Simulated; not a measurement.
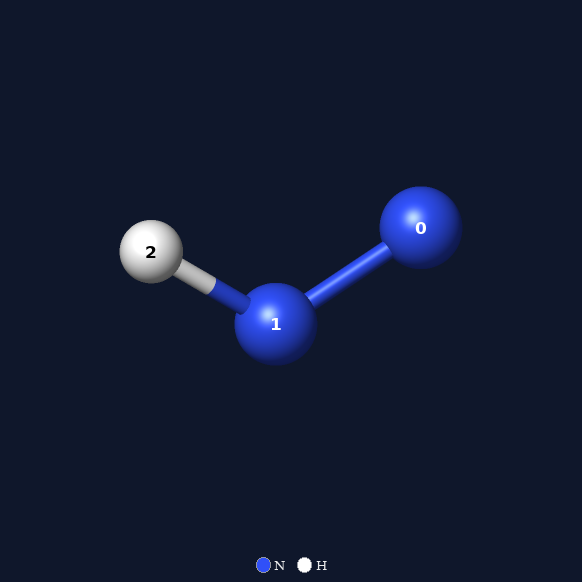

The picture shows the input geometry. Atoms are numbered from 0, in the order of the input.

The calculation was set up as follows.

```yaml
crystal:
  periodic: [false, false, false]
  atoms:
    - {symbol: N, position_ang: [0.710751, -0.606539, 0.326321]}
    - {symbol: N, position_ang: [-0.268546, -0.217743, -0.170047]}
    - {symbol: H, position_ang: [-0.442195, 0.824282, -0.156274]}
basis:
  gaussian: {orbitals: "6-31G*"}
magnetization: {spin_polarized: true, initial_magnetization: 1}
hamiltonian: {xc: {name: r2SCAN}}
md: {timestep: 0.5 fs, n_steps: 50, ensemble: nvt_langevin, temperature: 300, initial_velocities: maxwell_boltzmann, friction: 0.01, seed: 815}
```

Command:

```sh
dft run in.yaml --threads 2 --pin off --events-out ev --progress --plain --max-ram 32768MiB --backend cpu
```

Result (its end):

```
mean field -2992.36440257 eV, -109.9673634971 hartree, gradient 2.4e-5 eV, S^2 0.755482; 0 other end points of the search recorded, 0 dependent functions left out
the calculation of the forces begins
reference -2992.36440610 eV, -109.9673636269 hartree; 8, 7 occupied and 24, 25 virtual orbitals, 400 factors
md step    49: t =    24.50 fs  T =    75.5 K  F+E_penalty+E_count = -2992.36440257 eV  E_kin = 0.029269 eV  (38 SCF iters)
these checks for a lower state are left out or cut short: starts, cluster_reference, orbital_swaps, neighbouring_geometries, increment
400 factors; their error is unknown
mean field -2992.36955518 eV, -109.9675528521 hartree, gradient 2.5e-5 eV, S^2 0.755603; 0 other end points of the search recorded, 0 dependent functions left out
the calculation of the forces begins
reference -2992.36955873 eV, -109.9675529825 hartree; 8, 7 occupied and 24, 25 virtual orbitals, 400 factors
400 factors; their error is unknown
mean field -2992.36955518 eV, -109.9675528521 hartree, gradient 3.4e-5 eV, S^2 0.755603; 1 other end points of the search recorded, 0 dependent functions left out
the calculation of the forces begins
reference -2992.36955873 eV, -109.9675529825 hartree; 8, 7 occupied and 24, 25 virtual orbitals, 400 factors
md step    50: t =    25.00 fs  T =    80.6 K  F+E_penalty+E_count = -2992.36955518 eV  E_kin = 0.031263 eV  (32 SCF iters)
Total energy: -2992.36955873 eV, -109.9675529825 hartree
Atom 0 at     0.756481    -0.641817     0.268813 Å, force    -1.186747     0.711078    -0.331795 eV/Å
Atom 1 at    -0.301926    -0.211188    -0.083451 Å, force     1.012985    -0.996676     0.175327 eV/Å
Atom 2 at    -0.532412     0.800184     0.093863 Å, force     0.173762     0.285598     0.156468 eV/Å
Dipole moment:    -0.168632     0.371100     0.027615 e Å
```

Self-consistency was reached.

Run time: the calculation behind this (3 atoms in its input) took 33 s on 2 threads of AMD EPYC 7R13. The host was shared, and the program was a development build.
